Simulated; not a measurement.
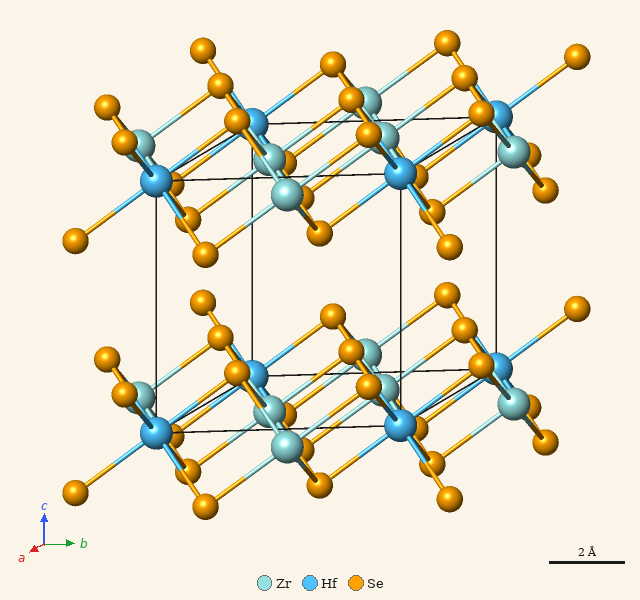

We look at a ball-and-stick model of the crystal slightly off an axis. One simulation cell is framed, with atoms on its boundary repeated. Bonded atoms from the next cells complete the picture.

The program read this input:
```yaml
crystal:
  lattice:
    - [6.5635657872, 0.0, 0.0]
    - [-3.2817828936, 5.6842147111, 0.0]
    - [0.0, 0.0, 6.9411878]
  atoms:
    - { symbol: Zr, position: [0.3333333333, 0.6666666667, 0.0] }
    - { symbol: Zr, position: [0.6666666667, 0.3333333333, 0.0] }
    - { symbol: Hf, position: [0.0, 0.0, 0.0] }
    - { symbol: Se, position: [0.331137, 0.0, 0.227786] }
    - { symbol: Se, position: [0.0, 0.331137, 0.227786] }
    - { symbol: Se, position: [0.668863, 0.668863, 0.227786] }
    - { symbol: Se, position: [0.668863, 0.0, 0.772214] }
    - { symbol: Se, position: [0.331137, 0.331137, 0.772214] }
    - { symbol: Se, position: [0.0, 0.668863, 0.772214] }
basis:
  ecutwfc: 420
kpoints:
  mp_grid: { grid: [6, 6, 6] }
  band_path:
    path:
      - [[0.0, 0.0, 0.0], [0.5, 0.0, 0.0], [0.33333333, 0.33333333, 0.0], [0.0, 0.0, 0.0], [0.0, 0.0, 0.5], [0.5, 0.0, 0.5], [0.33333333, 0.33333333, 0.5], [0.0, 0.0, 0.5]]
      - [[0.5, 0.0, 0.5], [0.5, 0.0, 0.0]]
      - [[0.33333333, 0.33333333, 0.5], [0.33333333, 0.33333333, 0.0], [0.33333333, 0.33333333, -0.5]]
    npoints: 14
hamiltonian:
  xc: pbe
scf:
  occupations: { method: gaussian, width: 0.02 }
  n_extra_bands: 22
output:
  forces: true
  stress: true
  eigenvalues: true
  populations: true
  dos: { projected: true, de: 0.02, nscf_kmesh: { grid: [9, 9, 9] } }
  bader: true
  write_density: true
  write_potential: true
  elf: true
  volumetric_format: npy
```
Run as:
```sh
dft run input.yaml --threads 4 --pin off --max-ram 8192MiB --backend cpu --events-out ev --progress --plain --runs-dir out
```

All computed values are from DFT PBE, scalar-relativistic, plane waves, PAW. Settings: a basis cut at 420 eV, 6×6×6 k-points, Gaussian smearing of 0.02 eV, no spin polarisation.

**What charge does Bader's analysis assign to each element?**

Hf +1.97 e; Zr +1.92 e; Se -0.97 e.

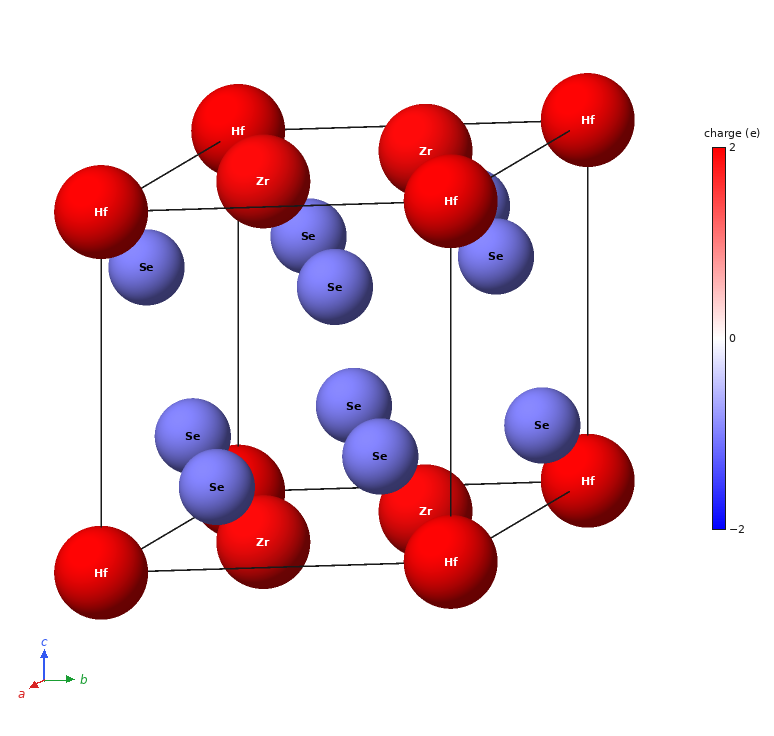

The atoms coloured by those charges.

The starting point was a structure type filled with these elements by a generator (whether the compound takes this form wasn't checked). Earlier steps of the study, as a rule a relaxation of our own, may have changed the cell and positions, so they can lie some per cent off the listed ones. An electronic-structure calculation with the program was run on it.

Time and hardware: the PBE single point behind this (9 atoms in its input) took 98 s on 4 threads of Arm Neoverse V1, with a peak memory of 2.2 GiB. The host was shared, so the time is rough. The program was a development build.
